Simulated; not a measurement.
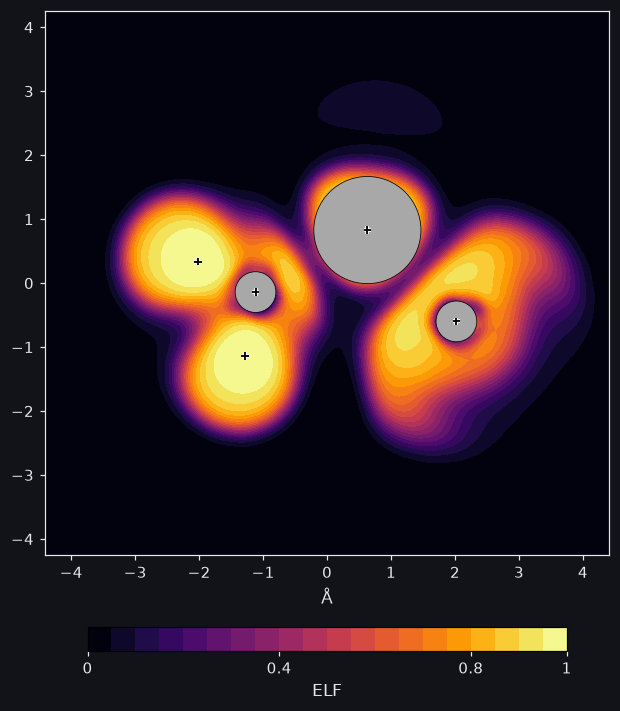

The electron localisation function on a plane through atoms (crosses mark nuclei in the plane; grey discs cover the cores).

Computed with isolated molecule in a Gaussian basis; Kohn-Sham density functional theory, functional PBE0.

Candidates:
A. H4I2N2Zr
B. C2H10NSbSi
C. CH6O3SZr

Q: Which candidate gave the map?

A: Candidate A: H4I2N2Zr on the plane of atoms H6, N3 and H7, which holds N, Zr and H. Zr–N (1.99 Å): the ELF peaks at about 0.90 in the valence shell of N, 0.6 Å from its nucleus, and drops to about 0.30 between the two atoms. N–H (1.02 Å): the ELF climbs to about 1 towards the hydrogen, as it does in any bond to H; an ordinary covalent bond to hydrogen.

Timing: 3 timed runs behind this (inputs of 9 to 15 atoms) took 9 to 11 s of wall time each, on 2 threads of Arm Neoverse V1 or Arm Neoverse V2. The hosts were shared with other jobs. The program was a development build.
